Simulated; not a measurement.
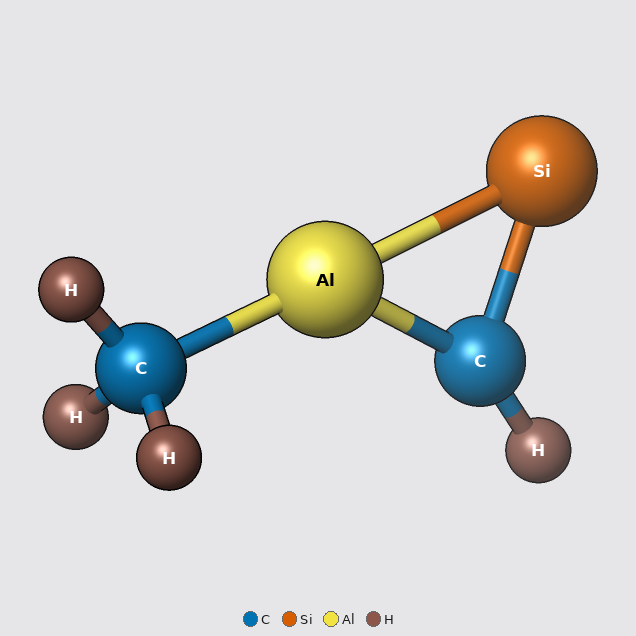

The species has charge −1 and is a spin singlet. The computed structure is the end point of a PBE0-D4/def2-TZVPD optimisation. No frequency run is at hand to confirm it as a minimum. Properties computed with RKS r2SCAN-D4/def2-TZVPPD.

Q: Give the dispersion correction at this level.

A: −4.5 kJ/mol.

Cost: the r2SCAN-D4/def2-TZVPPD run behind this (8 atoms in its input) took 5.5 s (wall time) on 2 threads of Arm Neoverse V2. The host was shared, so the time is rough. The program was a development build.
